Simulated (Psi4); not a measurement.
# Run report: CCuO, single-point calculation (part 1 of 2)

System: CCuO (Cu(CO)), multiplicity 2.
Method: MP3/aug-cc-pVDZ, UHF (Psi4 1.11).

A bond length was changed on purpose from its optimised value.

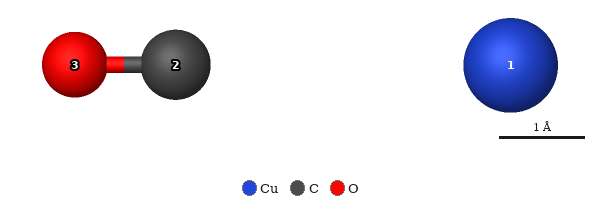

*The input geometry (ball-and-stick view, seen on its broad side; atoms are numbered from 1 in the order of the input). Sticks mark near contacts.*

### Input file (run.py)
```python
import psi4

psi4.set_memory(1600000000)
psi4.set_num_threads(1)
psi4.set_output_file('run.log', False)

with open('ccuo.xyz') as f:
    atoms = ''.join(f.readlines()[2:])
molecule = psi4.geometry('0 2\n' + atoms + 'symmetry c1\nno_reorient\nno_com')

psi4.set_options({
    'reference': 'uhf',
    'puream': True,
    'e_convergence': 1e-09,
    'd_convergence': 1e-08,
    'scf_type': 'pk',
    'num_frozen_docc': 7,
    'maxiter': 200,
})

result = psi4.energy('mp3/aug-cc-pVDZ')
print(f'total energy {result:.8f} hartree = {result * 27.211386:.5f} eV')
for k, v in sorted(psi4.core.scalar_variables().items()):
    print(f'{k:45s} {v:18.10f}')
```

### File ccuo.xyz
```
3
CCuO
Cu    -0.036142     0.048674    -3.783675
C      0.002160    -0.002740     0.204610
O      0.013100    -0.017890     1.403630
```

Machine: 1 thread of AMD EPYC (Zen 5), 192 GiB of memory available, shared host.

Command:
```bash
python run.py
```

### Output
```
:17:28:46,162 INFO     [psi4.driver.task_planner:259] PLANNING Atomic:  keywords={'D_CONVERGENCE': 1e-08, 'E_CONVERGENCE': 1e-09, 'MAXITER': 200, 'NUM_FROZEN_DOCC': 7, 'PUREAM': 1, 'REFERENCE': 'UHF', 'SCF_TYPE': 'PK', 'function_kwargs': {}}
:17:28:46,164 INFO     [psi4.driver.driver:531] Compute energy(): method=mp3, basis=aug-cc-pvdz, molecule=default, nre=67.92986875493801
:17:29:22,368 INFO     [psi4.driver.driver:534] Return energy(): -1752.5177179772152

                            Additional Code Authors

             Previous Authors, Complete List of Code Contributors,

    -----------------------------------------------------------------------

    Memory:     1.5 GiB
    Threads:    1
                ecpint, einsums, f̶o̶r̶t̶e̶, gauxc, gcp, g̶d̶m̶a̶, geometric, g̶p̶u̶_̶d̶f̶c̶c̶,
                i̶n̶t̶e̶g̶r̶a̶t̶o̶r̶x̶x̶, i̶p̶i̶, libefp, m̶d̶i̶, m̶p̶2̶d̶, m̶r̶c̶c̶, ooo,
                o̶p̶e̶n̶f̶e̶r̶m̶i̶o̶n̶p̶s̶i̶4̶, pcmsolver, p̶s̶i̶4̶f̶o̶c̶k̶c̶i̶, p̶s̶i̶x̶a̶s̶,
                p̶y̶e̶i̶n̶s̶u̶m̶s̶, r̶e̶s̶p̶, s̶i̶m̶i̶n̶t̶, s̶n̶s̶m̶p̶2̶,
                v̶2̶r̶d̶m̶_̶c̶a̶s̶s̶c̶f̶

    Information: MP3 default algorithm changed to DF in August 2020. Use `set mp_type conv` for previous behavior.

   => Loading Basis Set <=

    Name: AUG-CC-PVDZ
    Role: ORBITAL
    Keyword: BASIS

         ---------------------------------------------------------
                                   SCF
                              UHF Reference
                        1 Threads,   1525 MiB Core
         ---------------------------------------------------------

  ==> Geometry <==

    Molecular point group: c1
    Full point group: C1

    Geometry (in Angstrom), charge = 0, multiplicity = 2:

       Center              X                  Y                   Z               Mass
    ------------   -----------------  -----------------  -----------------  -----------------
         CU          -0.036142000000     0.048674000000    -3.783675000000    62.929597720000
         C            0.002160000000    -0.002740000000     0.204610000000    12.000000000000
         O            0.013100000000    -0.017890000000     1.403630000000    15.994914619570

  Running in c1 symmetry.

  Rotational constants: A = 6619947.17097  B =      0.01806  C =      0.01806 [cm^-1]
  Rotational constants: A = 198461023421.46606  B =    541.57403  C =    541.57403 [MHz]
  Nuclear repulsion =   67.929868754938013

  Charge       = 0
  Multiplicity = 2
  Electrons    = 43
  Nalpha       = 22
  Nbeta        = 21

  ==> Algorithm <==

  SCF Algorithm Type is PK.
  DIIS enabled.
  MOM disabled.
  Fractional occupation disabled.
  Guess Type is SAD.
  Energy threshold   = 1.00e-09
  Density threshold  = 1.00e-08
  Integral threshold = 1.00e-12

  ==> Primary Basis <==

  Basis Set: AUG-CC-PVDZ
    Blend: AUG-CC-PVDZ
    Number of shells: 37
    Number of basis functions: 105
    Number of Cartesian functions: 119
    Spherical Harmonics?: true
    Max angular momentum: 3

  ==> Integral Setup <==

  Using in-core PK algorithm.
   Calculation information:
      Number of atoms:                   3
      Number of AO shells:              37
      Number of primitives:            228
      Number of atomic orbitals:       119
      Number of basis functions:       105

      Integral cutoff                 1.00e-12
      Number of threads:                 1

  Performing in-core PK
  Using 30974790 doubles for integral storage.
  We computed 233614 shell quartets total.
  Whereas there are 247456 unique shell quartets.

  ==> DiskJK: Disk-Based J/K Matrices <==

    J tasked:                  Yes
    K tasked:                  Yes
    wK tasked:                  No
    Memory [MiB]:             1144
    Schwarz Cutoff:          1E-12

  Minimum eigenvalue in the overlap matrix is 2.0684024847E-03.
  Reciprocal condition number of the overlap matrix is 4.4810901181E-04.
    Using symmetric orthogonalization.

  ==> Pre-Iterations <==

  SCF Guess: Superposition of Atomic Densities via on-the-fly atomic UHF (no occupation information).

   -------------------------
    Irrep   Nso     Nmo
   -------------------------
     A        105     105
   -------------------------
    Total     105     105
   -------------------------

  ==> Iterations <==

                        Total Energy        Delta E     RMS |[F,P]|

   @UHF iter SAD: -1746.97346077522775   -1.74697e+03   0.00000e+00
   @UHF iter   1: -1748.54739108294120   -1.57393e+00   3.53173e-02 ADIIS/DIIS
   @UHF iter   2: -1702.27937507492788    4.62680e+01   7.02475e-02 ADIIS/DIIS
   @UHF iter   3: -1751.06008026868176   -4.87807e+01   6.10288e-03 ADIIS/DIIS
   @UHF iter   4: -1750.12201717194034    9.38063e-01   1.41880e-02 ADIIS/DIIS
   @UHF iter   5: -1751.66151324502925   -1.53950e+00   1.79380e-03 ADIIS/DIIS
   @UHF iter   6: -1751.69111109003347   -2.95978e-02   7.21321e-04 ADIIS/DIIS
   @UHF iter   7: -1751.69736402357785   -6.25293e-03   4.59653e-04 ADIIS/DIIS
   @UHF iter   8: -1751.69920873601404   -1.84471e-03   1.41045e-04 ADIIS/DIIS
   @UHF iter   9: -1751.69954107292574   -3.32337e-04   4.82826e-05 DIIS
   @UHF iter  10: -1751.69957927775658   -3.82048e-05   2.50212e-05 DIIS
   @UHF iter  11: -1751.69959806872203   -1.87910e-05   1.95826e-05 DIIS
   @UHF iter  12: -1751.69962255936434   -2.44906e-05   1.31690e-05 DIIS
   @UHF iter  13: -1751.69964132923337   -1.87699e-05   5.79332e-06 DIIS
   @UHF iter  14: -1751.69964352950933   -2.20028e-06   2.35034e-06 DIIS
   @UHF iter  15: -1751.69964374706592   -2.17557e-07   9.41616e-07 DIIS
   @UHF iter  16: -1751.69964376642929   -1.93634e-08   4.99130e-07 DIIS
   @UHF iter  17: -1751.69964377570886   -9.27957e-09   2.48769e-07 DIIS
   @UHF iter  18: -1751.69964377848214   -2.77328e-09   8.69078e-08 DIIS
   @UHF iter  19: -1751.69964377866017   -1.78034e-10   4.48863e-08 DIIS
   @UHF iter  20: -1751.69964377869383   -3.36513e-11   1.84681e-08 DIIS
   @UHF iter  21: -1751.69964377870383   -1.00044e-11   8.79338e-09 DIIS
  Energy and wave function converged.

  ==> Post-Iterations <==

   @Spin Contamination Metric:   1.954708429E-03
   @S^2 Expected:                7.500000000E-01
   @S^2 Observed:                7.519547084E-01
   @S   Expected:                5.000000000E-01
   @S   Observed:                5.000000000E-01

    Orbital Energies [Eh]
    ---------------------

    Alpha Occupied:

       1A   -328.796841     2A    -40.819548     3A    -35.617866
       4A    -35.617854     5A    -35.617854     6A    -20.682432
       7A    -11.405543     8A     -5.010086     9A     -3.319983
      10A     -3.319983    11A     -3.319872    12A     -1.483940
      13A     -0.804922    14A     -0.613922    15A     -0.613921
      16A     -0.566147    17A     -0.486595    18A     -0.486563
      19A     -0.486563    20A     -0.486523    21A     -0.486523
      22A     -0.238564

    Alpha Virtual:

      23A      0.022511    24A      0.022511    25A      0.031108
      26A      0.038157    27A      0.076519    28A      0.076519
      29A      0.084918    30A      0.092106    31A      0.092106
      32A      0.103745    33A      0.154212    34A      0.154212
      35A      0.182750    36A      0.198652    37A      0.198652
      38A      0.217014    39A      0.217014    40A      0.237410
      41A      0.250775    42A      0.282847    43A      0.282847
      44A      0.313294    45A      0.359211    46A      0.368417
      47A      0.368417    48A      0.422723    49A      0.431093
      50A      0.431093    51A      0.547293    52A      0.603979
      53A      0.603979    54A      0.748979    55A      0.748979
      56A      0.750902    57A      0.754159    58A      0.754159
      59A      0.779252    60A      0.779252    61A      0.807497
      62A      0.891458    63A      1.050895    64A      1.050895
      65A      1.075684    66A      1.202141    67A      1.202141
      68A      1.457600    69A      1.540254    70A      1.636958
      71A      1.636958    72A      1.638315    73A      1.638315
      74A      1.699447    75A      1.699447    76A      1.699648
      77A      1.699648    78A      1.713425    79A      1.713425
      80A      1.720043    81A      1.763459    82A      1.763459
      83A      1.820899    84A      1.939798    85A      1.939798
      86A      2.120000    87A      2.180783    88A      2.969112
      89A      3.462388    90A      3.462388    91A      3.478609
      92A      3.478609    93A      3.521903    94A      3.553276
      95A      3.553276    96A      3.672015    97A      3.672015
      98A      3.951229    99A      6.331414   100A      6.331414
     101A      6.331459   102A      6.331459   103A      6.332961
     104A      6.332961   105A      6.345173

    Beta Occupied:

       1A   -328.795198     2A    -40.820631     3A    -35.620775
       4A    -35.620775     5A    -35.620758     6A    -20.682501
       7A    -11.405290     8A     -5.009077     9A     -3.324881
      10A     -3.324833    11A     -3.324833    12A     -1.483994
      13A     -0.804751    14A     -0.614153    15A     -0.614152
      16A     -0.564729    17A     -0.490597    18A     -0.490589
      19A     -0.490589    20A     -0.490576    21A     -0.490576

    Beta Virtual:

      22A      0.008404    23A      0.031382    24A      0.031382
      25A      0.037830    26A      0.061090    27A      0.078307
      28A      0.078307    29A      0.094439    30A      0.124166
      31A      0.124166    32A      0.131116    33A      0.155117
      34A      0.155118    35A      0.187526    36A      0.210117
      37A      0.210117    38A      0.225556    39A      0.225556
      40A      0.250964    41A      0.270123    42A      0.286055
      43A      0.286055    44A      0.333537    45A      0.364541
      46A      0.403937    47A      0.403937    48A      0.431301
      49A      0.431301    50A      0.448167    51A      0.550266
      52A      0.604846    53A      0.604846    54A      0.751423
      55A      0.751423    56A      0.756325    57A      0.774460
      58A      0.774460    59A      0.796571    60A      0.796571
      61A      0.817417    62A      0.896550    63A      1.050890
      64A      1.050890    65A      1.076917    66A      1.202254
      67A      1.202254    68A      1.458422    69A      1.560436
      70A      1.638637    71A      1.638637    72A      1.639498
      73A      1.639499    74A      1.718371    75A      1.718371
      76A      1.718528    77A      1.718528    78A      1.729796
      79A      1.729796    80A      1.737475    81A      1.777217
      82A      1.777217    83A      1.832863    84A      1.939967
      85A      1.939967    86A      2.121086    87A      2.181552
      88A      2.969184    89A      3.465115    90A      3.465115
      91A      3.481231    92A      3.481231    93A      3.524374
      94A      3.553093    95A      3.553093    96A      3.671986
      97A      3.671986    98A      3.951216    99A      6.329694
     100A      6.329694   101A      6.329724   102A      6.329724
     103A      6.331223   104A      6.331223   105A      6.343387

    Final Occupation by Irrep:
              A
    DOCC [    21 ]
    SOCC [     1 ]
    NA   [    22 ]
    NB   [    21 ]

  @UHF Final Energy: -1751.69964377870383

   => Energetics <=

    Nuclear Repulsion Energy =             67.9298687549380134
    One-Electron Energy =               -2578.8927242714844397
    Two-Electron Energy =                 759.2632117378425392
    Total Energy =                      -1751.6996437787038303

  UHF NO Occupations:
  HONO-2 :   20  A 1.9998084
  HONO-1 :   21  A 1.9998084
  HONO-0 :   22  A 1.0000000
  LUNO+0 :   23  A 0.0001916
  LUNO+1 :   24  A 0.0001916
  LUNO+2 :   25  A 0.0001915
  LUNO+3 :   26  A 0.0001915

Computation Completed

Properties will be evaluated at   0.000000,   0.000000,   0.000000 [a0]

Properties computed using the SCF density matrix

 Multipole Moments:
```

The Psi4 run behind this (3 atoms in its input) needed 37 s (wall time) on one thread of AMD EPYC 9R45 (Zen 5). The machine was shared with other jobs, which can slow a run.
